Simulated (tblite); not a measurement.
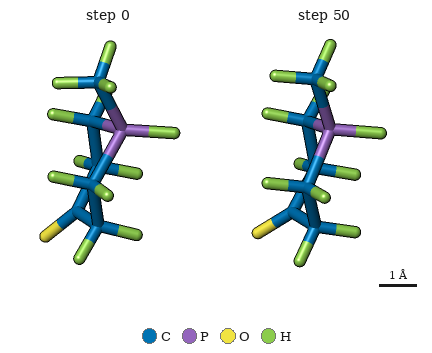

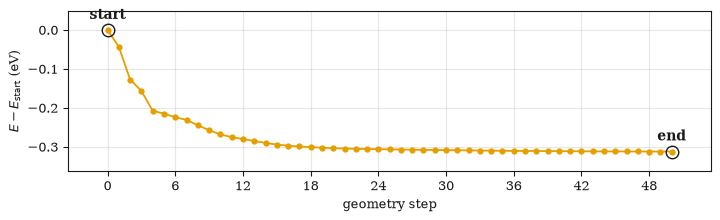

First and last geometry of a relaxation of C6H12OP (charge +1), with the history of the run. The picture is a stick view, seen from a free direction.

Level of theory: GFN2-xTB geometry optimisation, gas phase (tblite). 

What do the curves and the structures tell?

Answer. It converged. After 50 geometry steps the energy has fallen by 0.312 eV. The largest moves after the best rigid fit, 0.26 Å, are those of H atoms. Largest moves by element: H 0.26 Å, P 0.23 Å, O 0.15 Å, C 0.11 Å. Near-neighbour distances that change, for instance: C–O 1.229 → 1.194 Å, H–P 1.404 → 1.381 Å, C–C 1.508 → 1.525 Å, C–H 1.081 → 1.093 Å. Bond angles that change, for instance: C–P–C 103.5° → 113.0°, C–P–C 104.1° → 113.0°, C–P–H 115.9° → 107.6°. The run took 0.58 s on 1 thread of Arm Neoverse N1, with other jobs on the host.
